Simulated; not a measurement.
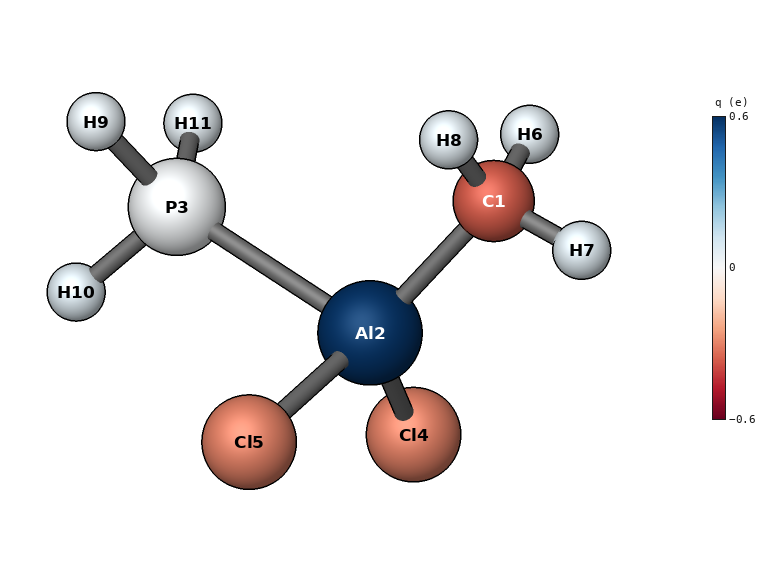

Atoms are coloured by their Mulliken charges. The computed structure is the end point of a PBE-D4/def2-SVP optimisation. No frequency run is at hand to confirm it as a minimum. Method: RKS PBE-D4/def2-SVP.

Give the Mulliken charges atom by atom.

```tsv
atom	value (e)
C1	−0.36
Al2	0.59
P3	0.02
Cl4	−0.30
Cl5	−0.30
H6	0.06
H7	0.07
H8	0.06
H9	0.05
H10	0.07
H11	0.05
```

Mulliken values depend strongly on the basis set and can even reverse the polarity of a bond.

The run behind this (11 atoms in its input) took 26 s of wall time on 4 threads of Arm Neoverse V2. The host was shared, and the program was a development build.
